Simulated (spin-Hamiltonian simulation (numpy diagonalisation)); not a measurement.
# Angular dependence of the EPR lines of O₂⁻

Each point is a computed resonance of the superoxide ion O₂⁻ at 34 GHz for one direction of the field in the zy plane; larger points absorb more strongly. Spin S = 1/2; g = 1.9727, 1.9753 and 2.2809 along x, y and z. Nuclei are left out.

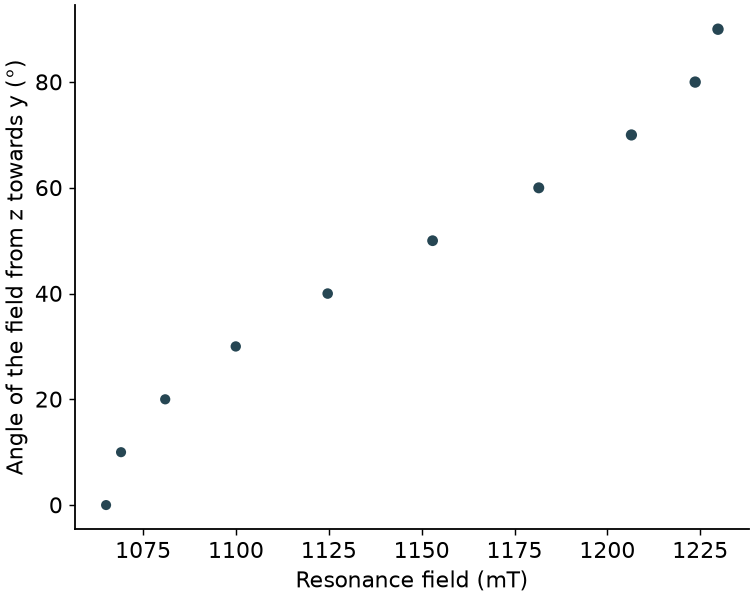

A spin 1/2 has one line at each angle. It sits at 1065.0 mT with the field along z and at 1229.8 mT along y, which gives g = 2.281 and 1.975 by hν = g μ_B B. In between g follows g² = gz² cos²θ + gy² sin²θ.
